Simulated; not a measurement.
# BN: electron bands

A single layer of BN with a hexagonal cell, flat, a = 2.511 Å in the plane. The bands below were taken from a PBE calculation by the program (a plane-wave cutoff of 420 eV and 9 × 9 × 1 k-points). Dots are the computed points. Zero is the top of the valence band.

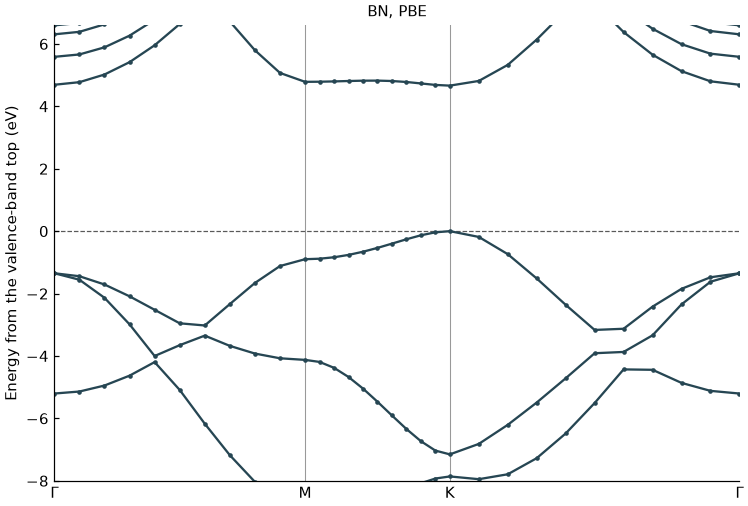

Both band edges lie at K on this path. The smallest gap on the path, 4.66 eV, is a vertical one to within 0.01 eV. PBE as a rule gives too small a gap, so the measured one is probably larger.

| point | highest filled (eV) | lowest empty (eV) | difference (eV) |
| --- | --- | --- | --- |
| Γ | −1.35 | 4.69 | 6.04 |
| M | −0.90 | 4.79 | 5.68 |
| K | 0.00 | 4.66 | 4.66 |

The run (SCF and bands, PBE, BN, 2 atoms, k-mesh 9×9×1, cutoff 420 eV) took 16 s on 1 × NVIDIA H100 80GB HBM3 (shared by up to 6 runs) with 3 threads of AMD EPYC 7R13 (Zen 3), shared host.
